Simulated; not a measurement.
# interstitial Cu in Si: molecular dynamics, part 3 of 3

The plan is to see whether the interstitial stays in its void or moves on. The start is relaxed first. Runs: 300 steps of 3 fs under a Langevin thermostat at 900 K; 300 steps of 2 fs under a Langevin thermostat at 1260 K. The host cell (diamond) has 16 atoms; the extra atom is the last.

DFT LDA, plane waves, PAW, scalar-relativistic, collinear spin. The steps go on from the part before.

## (10) The trajectory

The trajectory, every 22 steps (energies from step 0); msd is the mean square displacement from the start, the centre of mass held:

```csv
time (fs),T (K),potential energy change (meV/atom),msd Cu (Å²),msd Si (Å²)
0.0,1186,0.0,0.000,0.000
44.0,844,20.1,0.048,0.066
88.0,1052,10.2,0.075,0.116
132.0,1381,74.0,0.073,0.164
176.0,1255,76.8,0.088,0.174
220.0,1171,5.4,0.168,0.180
264.0,1008,79.4,0.223,0.247
308.0,583,34.5,0.446,0.205
352.0,980,32.4,0.507,0.165
396.0,1618,-12.7,0.443,0.147
440.0,996,67.4,0.442,0.145
484.0,1740,32.6,0.244,0.152
528.0,1833,24.6,0.342,0.176
572.0,1427,95.8,0.258,0.303
600.0,1224,106.0,0.225,0.362
```

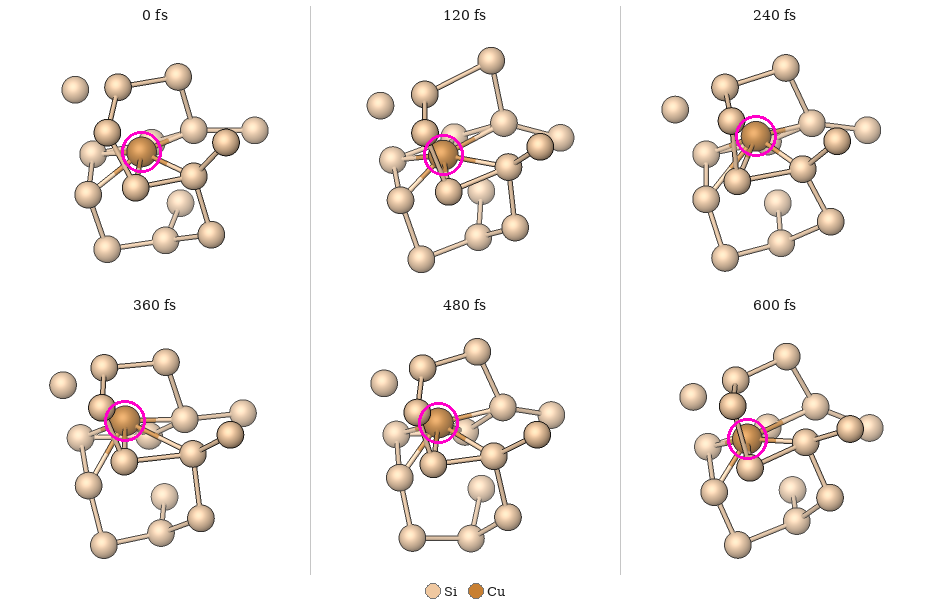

Six frames of the run, seen slightly off an axis. Each atom of the cell is drawn once, at one copy chosen for all pictures, so bonds across the cell's faces may be missing. Atoms are followed across the cell's faces. Sticks are the contacts of the first frame, kept unless stretched by 40 %.

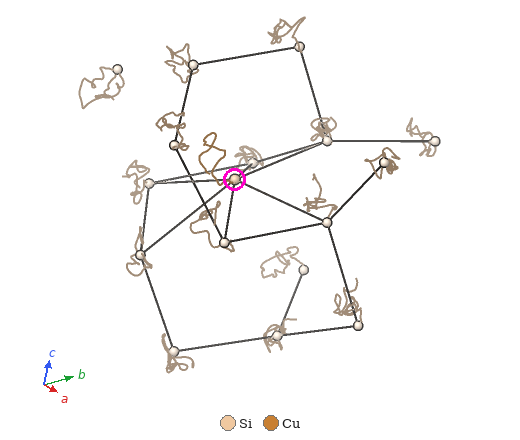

The track of every atom over the whole run, drawn from its starting place (pale balls).

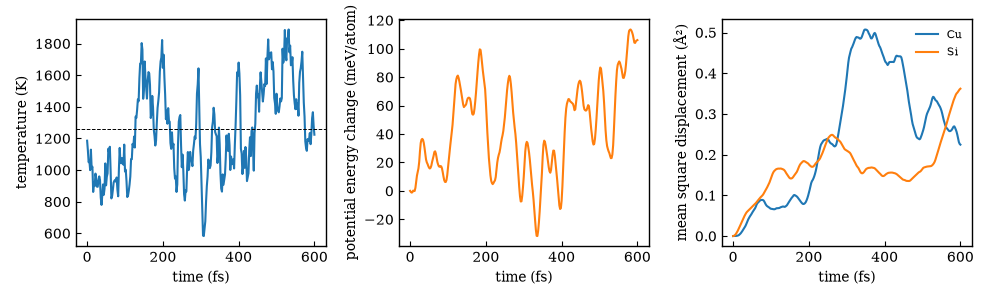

Time series of the run, each on its own scale. The dashed line is the set temperature.

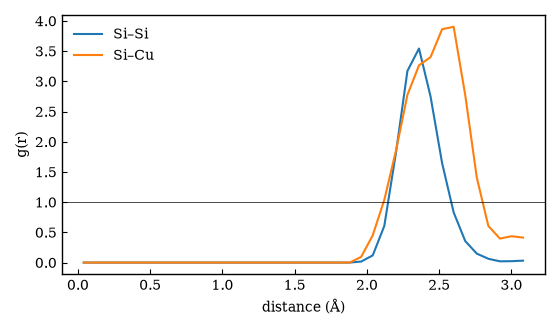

Pair distribution functions over the second half of the run, in bins of 0.08 Å, lightly smoothed, out to 3.1 Å.

First peaks of g(r) (not always the tallest), and, where a minimum follows, the mean number of second-named atoms round a first-named one up to the next minimum:

```csv
pair,peak (Å),height,minimum (Å),neighbours
Si–Si,2.36,3.5,-,-
Si–Cu,2.60,3.9,-,-
```

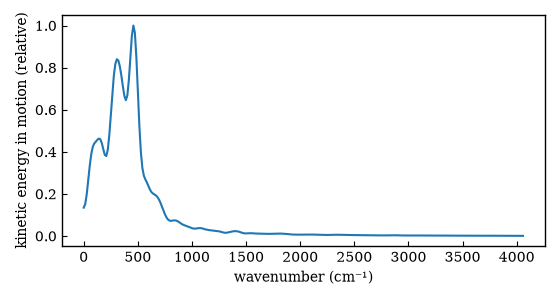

Power spectrum of the mass-weighted velocities; a run of 600 fs resolves no finer than about 110 cm⁻¹.

Maxima of the velocity power spectrum (cm⁻¹, relative height; resolution about 110 cm⁻¹): 140 (46), 310 (84), 460 (100).

## (11) Positions and forces

Extended XYZ, with forces in eV/Å:

```xyz
17
Lattice="0.000 5.430 5.430 5.430 0.000 5.430 5.430 5.430 0.000" Properties=species:S:1:pos:R:3:forces:R:3 pbc="T T T" time_fs=100.0 T=991 dE=0.2748
Si   -0.214   -0.490    0.387   -0.422    0.071   -1.687
Si    0.886    0.686    1.937    0.922    0.383    1.514
Si    2.110    1.905    0.399    0.309    0.755   -0.628
Si    3.597    3.537    1.350   -0.178    0.342    0.190
Si    2.936   -0.470    2.937   -1.158    2.509    1.159
Si    4.468    1.195    4.189   -1.268   -1.166    0.110
Si    5.377    2.480    2.441    0.489   -0.066    1.198
Si    6.967    3.545    4.112   -1.363   -0.037    0.755
Si   -0.504    2.316    3.185    0.123   -0.859    0.165
Si    1.099    3.716    4.285   -0.547   -0.928    0.521
Si    2.437    4.988    2.971    0.545   -0.061   -0.600
Si    3.667    6.000    4.723    0.674    1.402   -0.076
Si    2.771    2.428    5.383    0.296    0.032   -0.088
Si    3.984    3.720    6.931    0.768   -1.594   -0.637
Si    5.561    4.910    5.784    0.811    0.387   -0.893
Si    7.013    6.558    6.930   -0.819   -0.483   -0.938
Cu    4.784    4.699    3.303    0.818   -0.687   -0.066
17
Lattice="0.000 5.430 5.430 5.430 0.000 5.430 5.430 5.430 0.000" Properties=species:S:1:pos:R:3:forces:R:3 pbc="T T T" time_fs=200.0 T=1647 dE=1.0607
Si   -0.596   -0.366    0.100   -1.011   -0.580   -0.399
Si    0.779    0.791    1.595   -0.902    0.483    0.269
Si    2.079    2.124    0.328    0.664   -0.815   -1.392
Si    3.435    3.419    1.465    2.178    2.118    1.181
Si    2.497   -0.280    2.638   -0.921   -1.381   -0.265
Si    3.812    1.050    3.717    2.377    1.941    1.860
Si    5.627    2.152    2.376   -2.012    1.318    1.793
Si    6.911    3.618    4.154   -0.884   -0.207   -1.382
Si   -0.309    2.344    3.049   -0.524    0.714   -1.367
Si    0.927    3.867    4.240    1.390    0.200    0.091
Si    2.236    5.306    2.723    1.045   -2.132    1.395
Si    3.717    6.430    4.263   -0.881   -0.031    0.073
Si    2.774    2.600    5.360   -2.189   -1.826   -2.507
Si    3.839    3.802    6.795    2.505    0.451    1.421
Si    5.318    5.020    5.264   -0.849   -0.708    0.577
Si    6.816    6.315    6.381    0.522    1.353   -1.077
Cu    5.098    4.654    2.953   -0.507   -0.900   -0.273
17
Lattice="0.000 5.430 5.430 5.430 0.000 5.430 5.430 5.430 0.000" Properties=species:S:1:pos:R:3:forces:R:3 pbc="T T T" time_fs=300.0 T=1082 dE=0.1676
Si   -0.375   -0.071   -0.042   -0.698   -1.482   -1.319
Si    0.928    0.791    1.591    0.721    1.655   -0.538
Si    2.401    1.878    0.072    0.898   -0.316   -0.610
Si    3.767    3.588    0.978    0.181   -0.217    0.473
Si    2.488   -0.538    2.590    0.255    0.457    1.677
Si    3.582    1.194    3.923    0.801   -0.256    0.006
Si    5.300    2.144    2.485   -0.382    0.492    0.656
Si    6.849    3.506    4.196   -1.400    0.348   -0.841
Si   -0.187    2.376    2.862   -0.217   -0.005   -0.172
Si    1.105    3.736    4.218   -0.332    1.143   -0.087
Si    2.447    4.846    2.531    0.456   -1.404    0.592
Si    3.918    6.104    3.794   -1.123    1.619    0.422
Si    2.508    2.539    5.602    1.645    0.713   -0.603
Si    4.194    3.950    6.866   -0.885   -1.488   -0.549
Si    5.288    5.127    5.239    2.142   -0.914    0.512
Si    6.855    6.319    6.643   -2.036    0.344   -0.179
Cu    5.260    4.494    2.513   -0.027   -0.688    0.561
17
Lattice="0.000 5.430 5.430 5.430 0.000 5.430 5.430 5.430 0.000" Properties=species:S:1:pos:R:3:forces:R:3 pbc="T T T" time_fs=400.0 T=1680 dE=-0.1157
Si   -0.059   -0.557   -0.188   -0.095    0.647   -0.007
Si    1.004    0.959    1.445    0.409    0.148   -2.050
Si    2.525    1.959   -0.337   -0.513    0.142    1.886
Si    4.170    3.219    0.931   -1.335   -0.391    0.019
Si    2.361   -0.381    2.671    0.506   -0.871   -0.231
Si    3.841    0.748    3.950    0.770    1.197    1.267
Si    5.338    2.049    2.695    0.413    0.522    0.066
Si    6.688    3.687    4.262   -0.162   -0.728   -1.626
Si   -0.374    2.429    2.485    0.625    0.321    1.389
Si    1.307    3.707    3.783    0.225   -1.023    0.421
Si    2.800    4.946    2.482    0.681   -1.636   -0.169
Si    4.104    6.172    3.974   -0.256    1.327   -1.782
Si    2.799    2.463    5.356   -1.376   -1.068   -1.537
Si    3.932    3.974    6.566   -0.026    0.314    1.131
Si    5.524    5.250    5.396    0.146   -0.486    1.116
Si    6.958    6.414    6.789   -0.130    1.379   -0.425
Cu    5.321    4.465    2.363    0.119    0.207    0.531
17
Lattice="0.000 5.430 5.430 5.430 0.000 5.430 5.430 5.430 0.000" Properties=species:S:1:pos:R:3:forces:R:3 pbc="T T T" time_fs=500.0 T=1483 dE=1.4182
Si   -0.143   -0.263    0.185    1.048   -1.368    0.165
Si    1.368    1.078    1.670   -1.943   -0.752   -0.161
Si    2.353    1.941   -0.083    0.755    0.148   -0.965
Si    4.010    3.206    0.863    1.193    0.963    1.682
Si    2.852   -0.250    2.671   -0.587   -0.560    1.900
Si    4.095    0.939    4.163   -0.572    1.536    0.149
Si    5.544    2.228    2.967    1.046   -0.299   -1.835
Si    7.068    3.702    4.191   -1.510    1.112   -1.137
Si   -0.258    2.381    2.595    0.642    1.592    1.207
Si    1.175    3.870    4.074   -0.354    0.493   -1.412
Si    2.950    4.906    2.459   -1.943   -1.260    0.215
Si    3.906    6.443    3.907    0.741   -0.951    0.481
Si    2.599    2.525    5.137    0.497   -1.422    2.168
Si    3.918    3.848    6.738    0.874   -1.327   -2.556
Si    5.371    5.038    5.232    0.543    0.621    1.034
Si    6.945    6.244    6.790   -1.379    1.758   -1.191
Cu    5.123    4.530    2.555    0.949   -0.286    0.256
17
Lattice="0.000 5.430 5.430 5.430 0.000 5.430 5.430 5.430 0.000" Properties=species:S:1:pos:R:3:forces:R:3 pbc="T T T" time_fs=600.0 T=1224 dE=1.8027
Si   -0.421   -0.543    0.363    0.182   -0.988   -0.598
Si    0.934    0.670    1.837   -1.038    0.494    1.917
Si    2.105    1.496    0.187    1.312    1.654   -0.805
Si    3.760    3.119    1.269   -0.574    0.428    0.775
Si    2.676   -0.646    2.557    1.938   -0.093    0.594
Si    4.094    0.697    4.100    0.395    0.283   -2.130
Si    5.539    2.269    2.531   -0.453   -1.979   -0.052
Si    7.122    3.116    3.966   -0.643    1.161    0.177
Si    0.071    2.736    3.009   -0.863   -1.750   -0.679
Si    1.308    3.790    4.544    0.515   -0.732    1.763
Si    2.474    4.932    3.064    1.109    0.975   -1.647
Si    3.932    6.610    4.323    1.323   -0.528   -1.232
Si    3.209    2.249    5.436   -1.469    1.144    0.984
Si    4.588    3.883    6.614   -1.594   -0.587    0.529
Si    5.824    5.095    5.082    0.051   -0.200   -0.190
Si    7.112    6.230    6.663   -0.154    1.074    0.586
Cu    4.779    4.733    2.967   -0.037   -0.356    0.009
```

On run 2: Against a set 1260 K the second half averages 1315 K with a spread of 293 K (in equilibrium 17 atoms would scatter by about 250 K, over a far longer run). The farthest move is 1.05 Å against a mean nearest distance of 2.3 Å: a large displacement, and the run is too short to tell whether atoms leave their places. The interstitial Cu17 strays up to 0.81 Å from where this run began and ends 0.54 Å from it (the host's drift taken out), so it has kept its site.

## (12) Outcome

The summary covers parts 1 to 3.

| quantity | value |
| --- | --- |
| relaxation of the start | 11 moves, 0.101 eV lower |
| run 1: length | 300 steps of 3 fs |
| run 1: temperature, first and last step | 847 and 1071 K |
| run 1: temperature, second half | mean 1057 K, from 708 to 1780 K |
| run 1: potential energy, second half | +134 meV/atom from this run's first step |
| run 1: mean square displacement, second half | Cu 1.3, Si 0.129 Å² |
| run 2: length | 300 steps of 2 fs |
| run 2: temperature, first and last step | 1186 and 1224 K |
| run 2: temperature, second half | mean 1315 K, from 583 to 1889 K |
| run 2: potential energy, second half | +47 meV/atom from this run's first step |
| run 2: mean square displacement, second half | Cu 0.376, Si 0.189 Å² |

What this shows: Mean temperatures of the second halves: 1057 K, 1315 K. In the last run: the interstitial Cu17 strays up to 0.81 Å from where this run began and ends 0.54 Å from it (the host's drift taken out), so it has kept its site. Averages from a run of 600 fs with 17 atoms are rough. The settings are cheap ones for dynamics (low accuracy level or one k-point).

Wall-clock times with 17 atoms in the input: LDA relaxation, 93 s; LDA dynamics run (2 runs), 17 to 37 min each. They ran on 2 threads of Arm Neoverse V2. Launch command: `dft run input.yaml --threads 2 --pin off --max-ram 5120MiB --backend cpu --events-out ev --progress --plain --runs-dir out`. The times give a sense of scale, and aren't a controlled comparison. The machines were shared with other jobs. The program was a development build.
